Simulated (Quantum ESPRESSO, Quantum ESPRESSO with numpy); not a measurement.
# Carriers in Al3Ga5N8 (alloy, x = 0.625, one random ordering in a cell of 16 atoms, cell built by hand), part 7 of 7

Wanted: the gap, valleys, effective masses and constant-relaxation-time transport of Al3Ga5N8 (alloy, x = 0.625, one random ordering in a cell of 16 atoms, cell built by hand).

Quantum ESPRESSO 7.5; DFT PBEsol, scalar-relativistic, plane waves, GBRV ultrasoft pseudopotentials.

So far. Step 6 (Bands along a path): The path shows a direct gap of 2.51 eV (valence top at Γ, conduction bottom at Γ). Step 7 (Effective masses): The refined gap is 2.510 eV, within a few meV of the value on the ground-state mesh.

The structure was built from a prototype and need not be the compound's stable phase.

## 8. Transport from the interpolated bands

Boltzmann transport with one relaxation time: doping only moves the chemical potential, and τ drops out of the Seebeck and Hall coefficients.

This step: DFT PBEsol, scalar-relativistic, plane waves, GBRV ultrasoft pseudopotentials (Quantum ESPRESSO with numpy post-processing).

This step gave:

- hole density-of-states mass at 300 K: 2.87 m_e, all valleys
- electron density-of-states mass at 300 K: 0.225 m_e, all valleys; rough where light
- gap used: 2.510 eV

Rigid bands, constant relaxation time; rows that the mesh does not resolve are left out; y agrees with x. Transport, by row, the first 40 of 47 rows:

| T (K) | doping (cm^-3, + holes) | mu - E_VBM (eV) | S x (uV/K) | S z (uV/K) | sigma/tau x (1/(Ω m s)) | sigma/tau z (1/(Ω m s)) | kappa_e/tau x (W/(m K s)) | kappa_e/tau z (W/(m K s)) | S² sigma/tau x (W/(m K² s)) | S² sigma/tau z (W/(m K² s)) | R_H, B along z (cm³/C) | Lorenz number (1e-8 V²/K²) | conductivity mass (m_e) | minority/majority carriers | mean S with tau ~ 1/DOS (uV/K) |
| --- | --- | --- | --- | --- | --- | --- | --- | --- | --- | --- | --- | --- | --- | --- | --- |
| 300 | -1.00e21 | 3.432 | -24.2 | -25.6 | 6.52e19 | 6.46e19 | 4.82e14 | 4.75e14 | 3.81e10 | 4.25e10 | -0.00614 | 2.46 | 0.434 | 2.70e-59 | -1.6 |
| 300 | -3.00e20 | 3.083 | -18.2 | -18.4 | 2.50e19 | 2.25e19 | 1.83e14 | 1.64e14 | 8.27e9 | 7.65e9 | -0.0208 | 2.44 | 0.35 | 6.60e-53 | -5 |
| 300 | -1.00e20 | 2.815 | -35.1 | -35.3 | 1.01e19 | 8.96e18 | 7.21e13 | 6.42e13 | 1.24e10 | 1.11e10 | -0.0625 | 2.39 | 0.291 | 6.20e-48 | -17.2 |
| 300 | -3.00e19 | 2.654 | -71.6 | -71.4 | 3.40e18 | 3.02e18 | 2.29e13 | 2.04e13 | 1.74e10 | 1.54e10 | -0.208 | 2.25 | 0.258 | 1.00e-44 | -41.5 |
| 300 | -1.00e19 | 2.575 | -128.7 | -128.2 | 1.20e18 | 1.07e18 | 7.44e12 | 6.65e12 | 1.98e10 | 1.76e10 | -0.626 | 2.07 | 0.244 | 6.70e-43 | -89.3 |
| 300 | -3.00e18 | 2.523 | -214 | -213.1 | 3.68e17 | 3.31e17 | 2.14e12 | 1.92e12 | 1.69e10 | 1.50e10 | -2.09 | 1.94 | 0.238 | 1.70e-41 | -166.9 |
| 300 | -1.00e18 | 2.488 | -302.5 | -301.3 | 1.24e17 | 1.12e17 | 7.01e11 | 6.31e11 | 1.13e10 | 1.01e10 | -6.26 | 1.89 | 0.235 | 1.90e-40 | -252.1 |
| 300 | -1.00e17 | 2.426 | -498 | -496.7 | 1.24e16 | 1.12e16 | 6.94e10 | 6.25e10 | 3.09e9 | 2.77e9 | -62.6 | 1.86 | 0.234 | 2.20e-38 | -445.8 |
| 300 | 1.00e17 | 0.1838 | 856.6 | 864.8 | 2.46e15 | 2.14e15 | 1.49e10 | 1.39e10 | 1.80e9 | 1.60e9 | 33.6 | 2.06 | 1.2 | 2.20e-38 | 787.4 |
| 300 | 1.00e18 | 0.1242 | 658.2 | 666.5 | 2.46e16 | 2.14e16 | 1.49e11 | 1.39e11 | 1.07e10 | 9.51e9 | 3.35 | 2.06 | 1.2 | 2.20e-40 | 589.1 |
| 300 | 3.00e18 | 0.0957 | 563.7 | 572 | 7.38e16 | 6.43e16 | 4.47e11 | 4.16e11 | 2.34e10 | 2.10e10 | 1.12 | 2.06 | 1.2 | 2.40e-41 | 494.8 |
| 300 | 1.00e19 | 0.0641 | 460.5 | 468.7 | 2.46e17 | 2.14e17 | 1.49e12 | 1.39e12 | 5.21e10 | 4.71e10 | 0.334 | 2.06 | 1.2 | 2.10e-42 | 392.2 |
| 300 | 3.00e19 | 0.0346 | 367.2 | 375.5 | 7.38e17 | 6.44e17 | 4.48e12 | 4.17e12 | 9.95e10 | 9.09e10 | 0.11 | 2.07 | 1.2 | 2.30e-43 | 300.5 |
| 300 | 1.00e20 | -4.00e-4 | 268.1 | 276.7 | 2.46e18 | 2.16e18 | 1.50e13 | 1.40e13 | 1.77e11 | 1.65e11 | 0.0323 | 2.08 | 1.2 | 1.80e-44 | 206.2 |
| 300 | 3.00e20 | -0.0389 | 184.9 | 194 | 7.33e18 | 6.56e18 | 4.56e13 | 4.28e13 | 2.50e11 | 2.47e11 | 0.0108 | 2.11 | 1.2 | 1.30e-45 | 133 |
| 300 | 1.00e21 | -0.1 | 109 | 116.8 | 2.40e19 | 2.28e19 | 1.56e14 | 1.48e14 | 2.85e11 | 3.11e11 | 0.00361 | 2.17 | 1.2 | 3.70e-47 | 78.9 |
| 600 | -1.00e21 | 3.422 | -45.6 | -48.6 | 6.51e19 | 6.42e19 | 9.81e14 | 9.57e14 | 1.35e11 | 1.52e11 | -0.00615 | 2.5 | 0.435 | 7.70e-30 | 3.1 |
| 600 | -3.00e20 | 3.075 | -38.8 | -40.4 | 2.48e19 | 2.24e19 | 3.67e14 | 3.36e14 | 3.74e10 | 3.65e10 | -0.0208 | 2.48 | 0.352 | 2.10e-26 | -6.3 |
| 600 | -1.00e20 | 2.807 | -68.8 | -69.2 | 9.90e18 | 8.82e18 | 1.34e14 | 1.20e14 | 4.69e10 | 4.22e10 | -0.0626 | 2.26 | 0.295 | 1.10e-23 | -35.8 |
| 600 | -3.00e19 | 2.637 | -129.9 | -129.7 | 3.29e18 | 2.93e18 | 4.06e13 | 3.62e13 | 5.55e10 | 4.93e10 | -0.209 | 2.06 | 0.267 | 1.00e-21 | -85.7 |
| 600 | -1.00e19 | 2.543 | -206.4 | -206 | 1.14e18 | 1.02e18 | 1.33e13 | 1.18e13 | 4.87e10 | 4.32e10 | -0.627 | 1.94 | 0.256 | 1.90e-20 | -156.2 |
| 600 | -3.00e18 | 2.466 | -302.7 | -302.1 | 3.48e17 | 3.11e17 | 3.92e12 | 3.51e12 | 3.19e10 | 2.84e10 | -2.09 | 1.88 | 0.252 | 2.80e-19 | -249.3 |
| 600 | -1.00e18 | 2.405 | -395.1 | -394.5 | 1.17e17 | 1.04e17 | 1.30e12 | 1.16e12 | 1.82e10 | 1.62e10 | -6.28 | 1.86 | 0.25 | 2.70e-18 | -340.6 |
| 600 | -1.00e17 | 2.284 | -592.5 | -591.8 | 1.17e16 | 1.05e16 | 1.30e11 | 1.16e11 | 4.11e9 | 3.66e9 | -62.8 | 1.85 | 0.25 | 2.80e-16 | -537.4 |
| 600 | 1.00e17 | 0.4325 | 953.5 | 962.5 | 2.40e15 | 2.26e15 | 2.54e10 | 2.44e10 | 2.18e9 | 2.09e9 | 36.2 | 1.78 | 1.2 | 2.80e-16 | 899.1 |
| 600 | 1.00e18 | 0.3134 | 755.1 | 764.1 | 2.40e16 | 2.26e16 | 2.54e11 | 2.44e11 | 1.37e10 | 1.32e10 | 3.62 | 1.78 | 1.2 | 2.80e-18 | 700.8 |
| 600 | 3.00e18 | 0.2565 | 660.4 | 669.5 | 7.20e16 | 6.77e16 | 7.63e11 | 7.31e11 | 3.14e10 | 3.03e10 | 1.21 | 1.78 | 1.2 | 3.10e-19 | 606.2 |
| 600 | 1.00e19 | 0.194 | 556.8 | 565.8 | 2.40e17 | 2.26e17 | 2.54e12 | 2.44e12 | 7.45e10 | 7.23e10 | 0.362 | 1.78 | 1.2 | 2.80e-20 | 502.7 |
| 600 | 3.00e19 | 0.1365 | 462.5 | 471.5 | 7.20e17 | 6.78e17 | 7.62e12 | 7.32e12 | 1.54e11 | 1.51e11 | 0.121 | 1.78 | 1.2 | 3.10e-21 | 409 |
| 600 | 1.00e20 | 0.0719 | 360 | 368.8 | 2.40e18 | 2.26e18 | 2.54e13 | 2.44e13 | 3.11e11 | 3.08e11 | 0.0364 | 1.78 | 1.2 | 2.60e-22 | 308.2 |
| 600 | 3.00e20 | 0.0085 | 268.5 | 276.8 | 7.17e18 | 6.83e18 | 7.62e13 | 7.33e13 | 5.17e11 | 5.23e11 | 0.0123 | 1.78 | 1.2 | 2.60e-23 | 221.1 |
| 600 | 1.00e21 | -0.0758 | 173.7 | 180.1 | 2.37e19 | 2.32e19 | 2.53e14 | 2.47e14 | 7.15e11 | 7.51e11 | 0.00388 | 1.78 | 1.2 | 1.50e-24 | 137.1 |
| 900 | -3.00e20 | 3.059 | -63.2 | -66.8 | 2.45e19 | 2.22e19 | 5.65e14 | 5.29e14 | 9.77e10 | 9.89e10 | -0.0209 | 2.59 | 0.357 | 2.10e-17 | -9.5 |
| 900 | -1.00e20 | 2.791 | -100.7 | -101.6 | 9.65e18 | 8.61e18 | 1.90e14 | 1.72e14 | 9.78e10 | 8.89e10 | -0.0629 | 2.2 | 0.303 | 2.00e-15 | -55.2 |
| 900 | -3.00e19 | 2.608 | -174.6 | -174.9 | 3.16e18 | 2.82e18 | 5.65e13 | 5.09e13 | 9.64e10 | 8.61e10 | -0.21 | 1.99 | 0.278 | 7.20e-14 | -122.5 |
| 900 | -1.00e19 | 2.493 | -258.3 | -258.3 | 1.09e18 | 9.70e17 | 1.86e13 | 1.67e13 | 7.26e10 | 6.47e10 | -0.63 | 1.91 | 0.269 | 9.50e-13 | -202.7 |
| 900 | -3.00e18 | 2.388 | -357.8 | -357.7 | 3.30e17 | 2.95e17 | 5.55e12 | 4.99e12 | 4.23e10 | 3.77e10 | -2.1 | 1.87 | 0.265 | 1.20e-11 | -300.6 |
| 900 | -1.00e18 | 2.3 | -451.2 | -451.1 | 1.10e17 | 9.86e16 | 1.84e12 | 1.66e12 | 2.25e10 | 2.01e10 | -6.3 | 1.86 | 0.264 | 1.10e-10 | -393.5 |
| 900 | -1.00e17 | 2.12 | -649 | -648.9 | 1.11e16 | 9.88e15 | 1.84e11 | 1.66e11 | 4.66e9 | 4.16e9 | -63 | 1.85 | 0.264 | 1.20e-8 | -591.1 |
| 900 | 1.00e17 | 0.703 | 999.4 | 1006 | 2.30e15 | 2.24e15 | 3.17e10 | 3.05e10 | 2.30e9 | 2.27e9 | 38.3 | 1.52 | 1.23 | 1.20e-8 | 954.7 |

Mean of the diagonal. Table of Seebeck coefficient by p-type doping:

| p-type doping (cm^-3) | 300 K (μV/K) | 600 K (μV/K) | 900 K (μV/K) |
| --- | --- | --- | --- |
| 1.0e17 | 859 | 956 | 1002 |
| 1.0e18 | 661 | 758 | 803 |
| 3.0e18 | 566 | 663 | 708 |
| 1.0e19 | 463 | 560 | 605 |
| 3.0e19 | 370 | 466 | 510 |
| 1.0e20 | 271 | 363 | 407 |
| 3.0e20 | 188 | 271 | 313 |
| 1.0e21 | 112 | 176 | 212 |

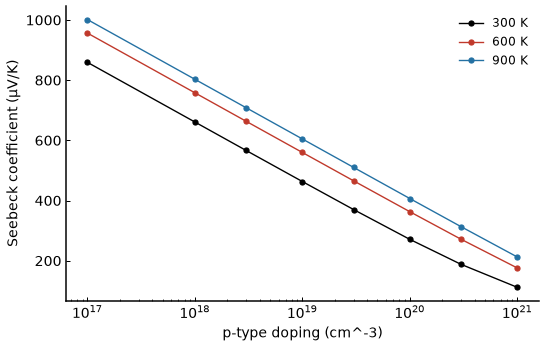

Seebeck coefficient, plotted against p-type doping.

The density of states has structure finer than the step of the table below, so its rows give means over 0.5 eV, whole bins alone (the curve runs from -1.5 to 4 eV). Peaks (eV: height): -1.30: 12.1.

Density of states against energy, zero at the valence-band maximum; means over each step:

```csv
energy (eV),density of states (states/eV/cell)
-1.0,10.9
-0.5,7.06
0.0,1.47
0.5,0
1.0,0
1.5,0
2.0,0
2.5,0.0233
3.0,0.150
3.5,0.780
```

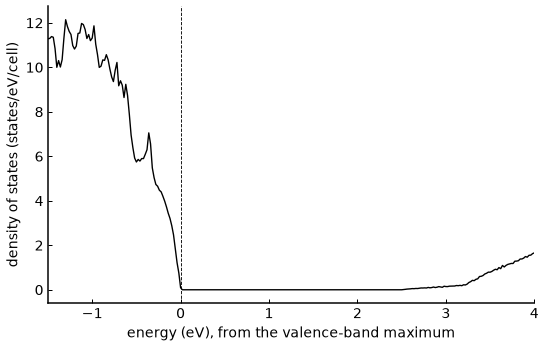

Density of states against energy.

Settings: bands on 10×10×10 points, 657 star functions (5 a point), sums on 60×60×72; no shift of the gap.

The thermal density-of-states mass of electrons, 0.23 mₑ, agrees with 0.22 mₑ from the curvature and the valley count.

## 9. What came out

| Item | Value |
| --- | --- |
| gap | 2.510 eV, direct |
| valence-band maximum | Γ |
| conduction-band minimum | Γ |
| electron masses (mₑ) | 0.214, 0.214, 0.241 |
| hole masses along [100], from the top branch down (mₑ) | 9.85, 0.188, 1.32 |
| hole masses along [001], from the top branch down (mₑ) | 1.08, 1.08, 0.243 |
| Seebeck coefficient at 300 K, n-type 1e19 cm⁻³ (x, y, z) | -129, -129, -128 µV/K |
| Seebeck coefficient at 300 K, p-type 1e19 cm⁻³ (x, y, z) | 460, 460, 469 µV/K |

**Reading.** Al3Ga5N8 (alloy, x = 0.625, one random ordering in a cell of 16 atoms, cell built by hand) has a direct gap of 2.51 eV at this level, from Γ to Γ, with conductivity masses of 0.22 mₑ (from the curvature) for electrons and 1.2 mₑ (thermal average) for holes. The conduction valley is nearly isotropic. The valence top is 2-fold degenerate, so holes have several branches whose masses depend on direction. At 1e20 cm⁻³ and 300 K the power factor over τ is larger for holes, by a factor of 14; equal relaxation times are assumed, which favours heavy bands. Between 1e17 and 1e18 cm⁻³ the Seebeck coefficient of holes falls by 198 µV/K, the (k/e) ln 10 = 198 µV/K a decade of a non-degenerate gas. Semilocal functionals usually give gaps that are too small, and light masses that are too light along with them. Spin–orbit coupling is left out, which can shift and split bands of the heavier elements. One small ordered cell stands for the alloy; a random alloy has other splittings and another bowing.

Wall times in the study that this comes from, which may hold more runs than are used here (Quantum ESPRESSO's pw.x, PBEsol, Al3Ga5N8, 16 atoms, cutoff 45 Ry), all on 4 MPI ranks of Arm Neoverse V2, shared host:

| run | k-mesh | dense mesh | runs | wall time |
| --- | --- | --- | --- | --- |
| SCF | 4×4×4 | – | 1 | 73 s |
| cell relaxation | 6×6×6 | – | 1 | 25 min |
| SCF | 6×6×6 | – | 1 | 2.9 min |
| states at fixed density | 10×10×10 | 10×10×10 | 1 | 6.2 min |
| bands at fixed density | – | – | 2 | 4.4 to 5.3 min each |

Each time is that of one step. Some steps read the files of earlier runs, which need not all be listed here.

[Launcher and loader lines and one remark on files are left out of these logs.]

[Logs are printed without paths, hosts, clocks, repeated set-up lines and the standing remarks that a program may print on its own settings, such as how far it seeks lower states.]

[Hosts, paths, dates, database ids (printed as entryN), source tags and the programs' standing remarks are cut or masked in the printed files.]
